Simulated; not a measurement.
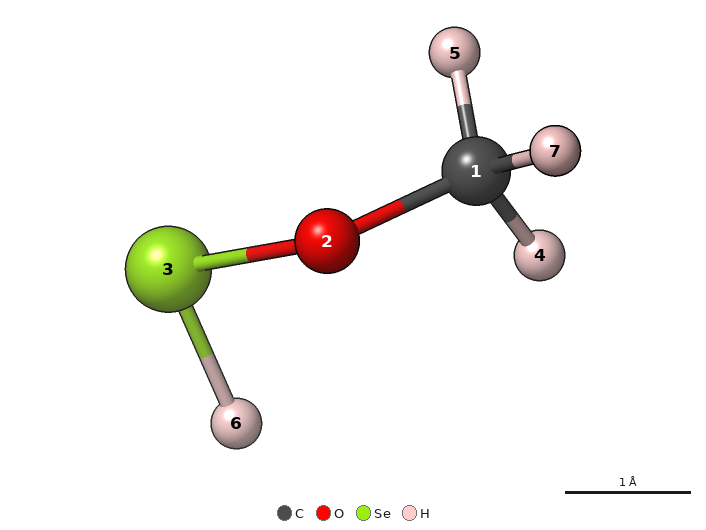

Atoms carry their numbers in the input. The geometry was computed by an optimisation with PBE0-D4/def2-TZVP. No frequency run is at hand to confirm it as a minimum.

List the bonds and their lengths.

```json
{"bond": "C1–O2", "length (Å)": "1.414"}
{"bond": "C1–H4", "length (Å)": "1.096"}
{"bond": "C1–H5", "length (Å)": "1.094"}
{"bond": "C1–H7", "length (Å)": "1.092"}
{"bond": "O2–Se3", "length (Å)": "1.793"}
{"bond": "Se3–H6", "length (Å)": "1.480"}
```

The PBE0-D4/def2-TZVP run behind this (7 atoms in its input) needed 21 s on 2 threads of Arm Neoverse V1. The host was shared, so the time is rough. The program was a development build.
